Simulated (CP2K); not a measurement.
**A workflow on C2H2ClN (SMILES N=C=CCl)**

Wanted: a geometry optimisation (GFN0-xTB), then a geometry optimisation (GFN0-xTB), then a structure relaxation (GFN0-xTB), then a geometry optimisation (GFN0-xTB), then a structure relaxation (GFN0-xTB), then a geometry optimisation (GFN0-xTB) of C2H2ClN. 

Program for the calculation: CP2K 2026.2.

4 further runs of the same task are left out: 2 that didn't finish, 2 set aside as unsound or not needed.

**1. The structure to begin with**

C2H2ClN has 6 atoms, charge 0, and is taken as a singlet. As SMILES, `N=C=CCl`. One bond was lengthened or shortened from a relaxed shape. The run starts from this shape.

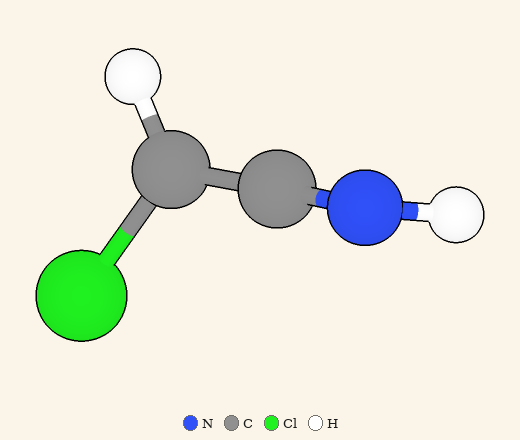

Viewed from a chosen angle; nitrogen blue, carbon grey, chlorine green, hydrogen white.

**2. A structure relaxation at GFN0-xTB (held atoms (4, 3), held value 1.7422 angstrom, restraint k 0.5 a.u.) (run 1)**

Contents of run.inp:

```
&GLOBAL
   PROJECT run
   RUN_TYPE GEO_OPT
   PRINT_LEVEL LOW
&END

&MOTION
   &GEO_OPT
      OPTIMIZER LBFGS
      MAX_ITER 100
      MAX_FORCE 0.001
      RMS_FORCE 6.7E-04
   &END
   &CONSTRAINT
      &COLLECTIVE
         COLVAR 1
         INTERMOLECULAR T
         TARGET [angstrom] 1.7422
         &RESTRAINT
            K 0.5
         &END
      &END
   &END
   # extra output
   &PRINT
      &TRAJECTORY
         &EACH
            GEO_OPT 1
         &END
      &END
      &FORCES ON
         &EACH
            GEO_OPT 1
         &END
      &END
      &RESTART OFF
      &END
      &RESTART_HISTORY OFF
      &END
   &END
&END

&FORCE_EVAL
   METHOD Quickstep
   &DFT
      # Quickstep
      &QS
         METHOD XTB
         EPS_DEFAULT 1.0E-10
         &XTB
            GFN_TYPE 0
            CHECK_ATOMIC_CHARGES F
         &END
      &END
      # no periodic images
      &POISSON
         PERIODIC NONE
         POISSON_SOLVER ANALYTIC
      &END
      # self-consistent field
      &SCF
         SCF_GUESS ATOMIC
         EPS_SCF 1.0E-07
         MAX_SCF 150
         ADDED_MOS 4
         &DIAGONALIZATION
            ALGORITHM STANDARD
         &END
         &MIXING
            METHOD DIRECT_P_MIXING
            ALPHA 0.4
         &END
         &SMEAR ON
            METHOD FERMI_DIRAC
            ELECTRONIC_TEMPERATURE [K] 300
         &END
      &END
      # extra output
      &PRINT
         &MOMENTS
            PERIODIC F
            REFERENCE COM
            MAX_MOMENT 1
         &END
         &MULLIKEN OFF
         &END
         &HIRSHFELD OFF
         &END
      &END
   &END
   # structure
   &SUBSYS
      &CELL
         ABC 17.5 18.4 19.9
         PERIODIC NONE
      &END
      &COORD
         UNIT bohr
         N      1.3136790     0.6134996    -2.6660936
         C      0.3563249     0.2818527    -0.6152306
         C     -0.3104083    -0.2150508     1.6945061
         Cl    -1.5605736    -3.1489073     2.5122397
         H      0.3506935     1.3517022    -4.1445965
         H     -0.1496115     1.1170927     3.2191182
      &END
      &TOPOLOGY
         &CENTER_COORDINATES
         &END
      &END
      &COLVAR
         &DISTANCE
            ATOMS 4 3
         &END
      &END
   &END
&END
```

The run is started by

```bash
OMP_NUM_THREADS=1 cp2k.psmp -i run.inp -o run.out
```

The log of the run, shortened:

```text
CP2K| version string:                                       CP2K version 2026.2
[...]
 GLOBAL| Method name                                                        CP2K
[...]
 GLOBAL| Run type                                                        GEO_OPT
[...]
                             - Atoms:                                          6
[...]
                             - Spherical basis functions:                     25
[...]
 Number of electrons:                                                         22
[...]
 ENERGY| Total FORCE_EVAL ( QS ) energy [hartree]            -12.487537614637098
[...]
 OPT| Step number                                                              1
[...]
 OPT| Total energy [hartree]                                      -12.4877910129
[...]
 OPT| Step number                                                              6
[...]
 OPT| Total energy [hartree]                                      -12.4878835998
[...]
 OPT| Step number                                                              7
[...]
 OPT| Total energy [hartree]                                      -12.4878913877
[...]
 ***                    GEOMETRY OPTIMIZATION COMPLETED                      ***
[...]
  Fermi energy:                                                -0.31643718299756
[...]
 TB_DIPOLE| Moment [Debye]         -0.25847492       1.58607214      -0.18349273
 TB_DIPOLE| Derivative [a.u.]       0.00000000       0.00000000       0.00000000
 ENERGY| Total FORCE_EVAL ( QS ) energy [hartree]            -12.487891387706130
[...]
```

Wall time 1.2 s (1 thread of AMD EPYC 7R43 (Zen 3), shared host); peak memory 0.18 GiB.

Steps, from the record of the run:

```
step  energy from the first frame kept (eV)
   1                                 0.0000
   2                                -0.0005
   3                                -0.0012
   4                                -0.0020
   5                                -0.0025
   6                                -0.0025
   7                                -0.0027
   8                                -0.0027
```

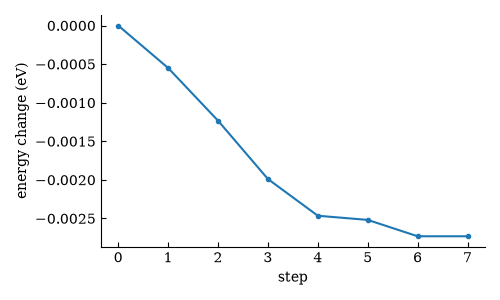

Energy along the run.

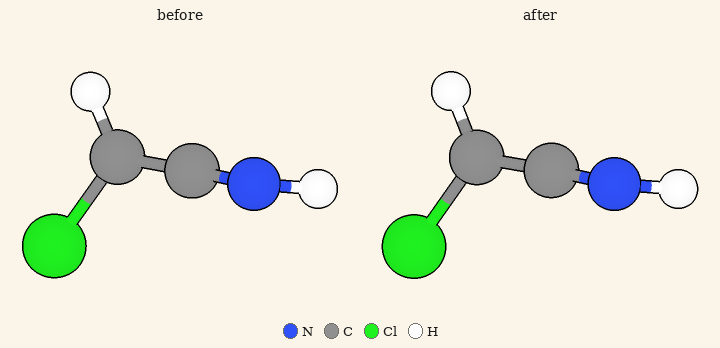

Before and after, at one scale.

After the run. Bond lengths: N1–C2 1.222 Å, C2–C3 1.295 Å, C3–Cl4 1.744 Å, N1–H5 1.006 Å, C3–H6 1.081 Å. Angles: N1–C2–C3 170.8°, C2–C3–Cl4 121.5°, C2–N1–H5 123.7°, C2–C3–H6 122.1°, Cl4–C3–H6 116.4°.

**3. A geometry optimisation at GFN0-xTB (held atoms (4, 3), held value 2.1777 angstrom, restraint k 0.5 a.u.) (run 2)**

Contents of calc.inp:

```
&FORCE_EVAL
  METHOD Quickstep
  &DFT
    &QS
      METHOD XTB
      EPS_DEFAULT 1.0E-10
      &XTB
        GFN_TYPE 0
        CHECK_ATOMIC_CHARGES F
      &END
    &END
    &POISSON
      PERIODIC NONE
      POISSON_SOLVER ANALYTIC
    &END
    &SCF
      SCF_GUESS ATOMIC
      EPS_SCF 1.0E-07
      MAX_SCF 150
      ADDED_MOS 4
      &DIAGONALIZATION
        ALGORITHM STANDARD
      &END
      &MIXING
        METHOD DIRECT_P_MIXING
        ALPHA 0.4
      &END
      &SMEAR ON
        METHOD FERMI_DIRAC
        ELECTRONIC_TEMPERATURE [K] 300
      &END
    &END
    &PRINT
      &MOMENTS
        PERIODIC F
        REFERENCE COM
        MAX_MOMENT 1
      &END
      &MULLIKEN OFF
      &END
      &HIRSHFELD OFF
      &END
    &END
  &END
  &SUBSYS
    # box in angstrom
    &CELL
      ABC 17.7 18.8 19.9
      PERIODIC NONE
    &END
    &COORD
      UNIT bohr
      N      1.6261830     1.3468796    -2.8705034
      C      0.6688289     1.0152327    -0.8196404
      C      0.0020957     0.5183292     1.4900963
      Cl    -1.5605736    -3.1489073     2.5122397
      H      0.6631975     2.0850822    -4.3490063
      H      0.1628925     1.8504727     3.0147084
    &END
    &TOPOLOGY
      &CENTER_COORDINATES
      &END
    &END
    &COLVAR
      &DISTANCE
        ATOMS 4 3
      &END
    &END
  &END
&END

&MOTION
  &GEO_OPT
    OPTIMIZER LBFGS
    MAX_ITER 100
    MAX_FORCE 0.001
    RMS_FORCE 6.7E-04
  &END
  &CONSTRAINT
    &COLLECTIVE
      COLVAR 1
      INTERMOLECULAR T
      TARGET [angstrom] 2.1777
      &RESTRAINT
        K 0.5
      &END
    &END
  &END
  # extra output
  &PRINT
    &TRAJECTORY
      &EACH
        GEO_OPT 1
      &END
    &END
    &FORCES ON
      &EACH
        GEO_OPT 1
      &END
    &END
    &RESTART OFF
    &END
    &RESTART_HISTORY OFF
    &END
  &END
&END

&GLOBAL
  PROJECT calc
  RUN_TYPE GEO_OPT
  PRINT_LEVEL LOW
&END
```

The run is started by

```bash
OMP_NUM_THREADS=1 cp2k.psmp -i calc.inp -o calc.out
```

The log of the run, shortened:

```text
CP2K| version string:                                       CP2K version 2026.2
[...]
 GLOBAL| Method name                                                        CP2K
[...]
 GLOBAL| Run type                                                        GEO_OPT
[...]
                             - Atoms:                                          6
[...]
                             - Spherical basis functions:                     25
[...]
 Number of electrons:                                                         22
[...]
 ENERGY| Total FORCE_EVAL ( QS ) energy [hartree]            -12.452065773895653
[...]
 OPT| Step number                                                              1
[...]
 OPT| Total energy [hartree]                                      -12.4539804880
[...]
 OPT| Step number                                                             27
[...]
 OPT| Total energy [hartree]                                      -12.4582402900
[...]
 OPT| Step number                                                             28
[...]
 OPT| Total energy [hartree]                                      -12.4582421897
[...]
 ENERGY| Total FORCE_EVAL ( QS ) energy [hartree]            -12.458242189745556
[...]
```

Wall time 1.6 s (1 thread of AMD EPYC 7R43 (Zen 3), shared host); peak memory 0.18 GiB.

Step by step:

```
step  energy from the first frame kept (eV)
   1                                 0.0000
   3                                -0.0541
   5                                -0.0776
   7                                -0.0849
   9                                -0.0923
  11                                -0.0979
  13                                -0.0998
  15                                -0.1038
  17                                -0.1085
  19                                -0.1124
  21                                -0.1134
  23                                -0.1148
  25                                -0.1157
  27                                -0.1159
  29                                -0.1160
```

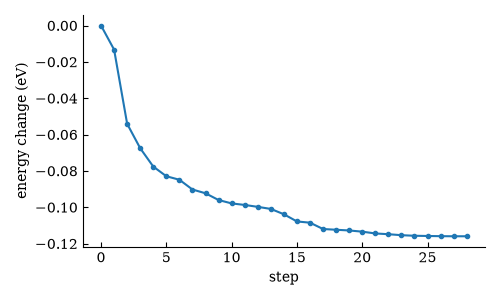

Energy along the run.

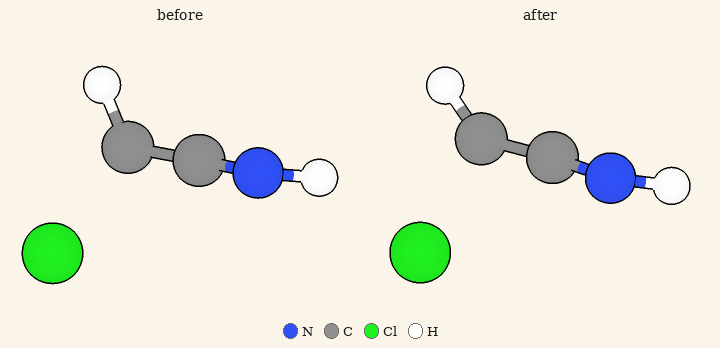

Before and after, at one scale.

After the run. Bond lengths: N1–C2 1.219 Å, C2–C3 1.276 Å, N1–H5 1.004 Å, C3–H6 1.065 Å. Angles: N1–C2–C3 167.2°, C2–N1–H5 124.9°, C2–C3–H6 141.5°. A long bond or contact: C3–Cl4 2.152 Å.

**4. A geometry optimisation at GFN0-xTB (held atoms (4, 3), held value 2.6133 angstrom, restraint k 0.5 a.u.) (run 3)**

Contents of gas.inp:

```
&FORCE_EVAL
   METHOD QS
   &DFT
      &QS
         METHOD XTB
         EPS_DEFAULT 1.0E-10
         &XTB
            GFN_TYPE 0
            CHECK_ATOMIC_CHARGES F
         &END XTB
      &END QS
      &POISSON
         PERIODIC NONE
         POISSON_SOLVER ANALYTIC
      &END POISSON
      &SCF
         SCF_GUESS ATOMIC
         EPS_SCF 1.0E-07
         MAX_SCF 150
         ADDED_MOS 4
         &DIAGONALIZATION
            ALGORITHM STANDARD
         &END DIAGONALIZATION
         &MIXING
            METHOD DIRECT_P_MIXING
            ALPHA 0.4
         &END MIXING
         &SMEAR ON
            METHOD FERMI_DIRAC
            ELECTRONIC_TEMPERATURE [K] 300
         &END SMEAR
      &END SCF
      &PRINT
         &MOMENTS
            PERIODIC F
            REFERENCE COM
            MAX_MOMENT 1
         &END MOMENTS
         &MULLIKEN OFF
         &END MULLIKEN
         &HIRSHFELD OFF
         &END HIRSHFELD
      &END PRINT
   &END DFT
   &SUBSYS
      &CELL
         ABC 17.9 19.2 19.9
         PERIODIC NONE
      &END CELL
      &COORD
         UNIT bohr
         N      1.9387607     2.0804278    -3.0749586
         C      0.9814066     1.7487809    -1.0240955
         C      0.3146734     1.2518774     1.2856412
         Cl    -1.5605736    -3.1489073     2.5122397
         H      0.9757752     2.8186304    -4.5534614
         H      0.4754702     2.5840210     2.8102533
      &END COORD
      &TOPOLOGY
         &CENTER_COORDINATES
         &END CENTER_COORDINATES
      &END TOPOLOGY
      &COLVAR
         &DISTANCE
            ATOMS 4 3
         &END DISTANCE
      &END COLVAR
   &END SUBSYS
&END FORCE_EVAL
&MOTION
   &GEO_OPT
      OPTIMIZER LBFGS
      MAX_ITER 100
      MAX_FORCE 0.001
      RMS_FORCE 6.7E-04
   &END GEO_OPT
   &CONSTRAINT
      &COLLECTIVE
         COLVAR 1
         INTERMOLECULAR T
         TARGET [angstrom] 2.6133
         &RESTRAINT
            K 0.5
         &END RESTRAINT
      &END COLLECTIVE
   &END CONSTRAINT
   &PRINT
      &TRAJECTORY
         &EACH
            GEO_OPT 1
         &END EACH
      &END TRAJECTORY
      &FORCES ON
         &EACH
            GEO_OPT 1
         &END EACH
      &END FORCES
      &RESTART OFF
      &END RESTART
      &RESTART_HISTORY OFF
      &END RESTART_HISTORY
   &END PRINT
&END MOTION
&GLOBAL
   PROJECT_NAME gas
   RUN_TYPE GEO_OPT
   PRINT_LEVEL LOW
&END GLOBAL
```

The run is started by

```bash
OMP_NUM_THREADS=1 cp2k.psmp -i gas.inp -o gas.out
```

The log of the run, shortened:

```text
CP2K| version string:                                       CP2K version 2026.2
[...]
 GLOBAL| Method name                                                        CP2K
[...]
 GLOBAL| Run type                                                        GEO_OPT
[...]
                             - Atoms:                                          6
[...]
                             - Spherical basis functions:                     25
[...]
 Number of electrons:                                                         22
[...]
 ENERGY| Total FORCE_EVAL ( QS ) energy [hartree]            -12.415098815105953
[...]
 OPT| Step number                                                              1
[...]
 OPT| Total energy [hartree]                                      -12.4178519449
[...]
 OPT| Step number                                                             82
[...]
 OPT| Total energy [hartree]                                      -12.4376798934
[...]
 OPT| Step number                                                             83
[...]
 OPT| Total energy [hartree]                                      -12.4376807528
[...]
 ENERGY| Total FORCE_EVAL ( QS ) energy [hartree]            -12.437680752840734
[...]
```

It took 2.3 s on 1 thread of AMD EPYC 7R43 (Zen 3), shared host; peak memory 0.18 GiB.

Steps, from the record of the run:

```
step  energy from the first frame kept (eV)
   1                                 0.0000
   5                                -0.3107
   9                                -0.3740
  13                                -0.4268
  17                                -0.4529
  21                                -0.4713
  25                                -0.4822
  29                                -0.4946
  33                                -0.5016
  37                                -0.5050
  41                                -0.5068
  45                                -0.5100
  49                                -0.5158
  53                                -0.5271
  57                                -0.5301
  61                                -0.5335
  65                                -0.5348
  69                                -0.5370
  73                                -0.5382
  77                                -0.5392
  81                                -0.5395
  84                                -0.5396
```

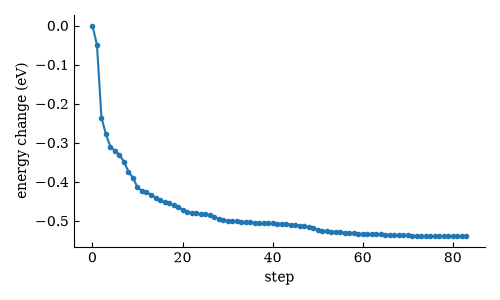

Energy along the run.

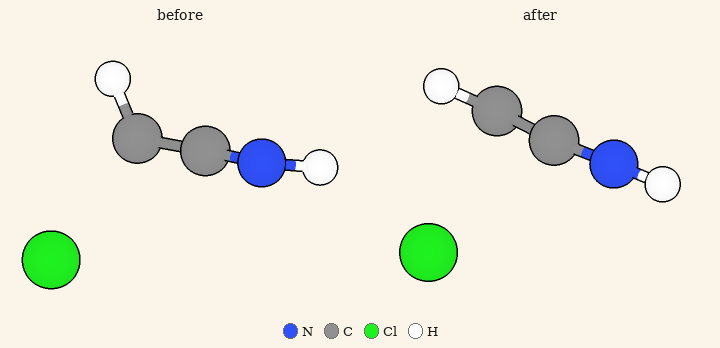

Before and after, at one scale.

After the run. Bond lengths: N1–C2 1.153 Å, C2–C3 1.353 Å, N1–H5 0.976 Å, C3–H6 1.087 Å. Angles: N1–C2–C3 164.1°, C2–N1–H5 176.3°, C2–C3–H6 118.1°. A long bond or contact: C3–Cl4 2.608 Å.

(Part 1 of 3 ends here.)
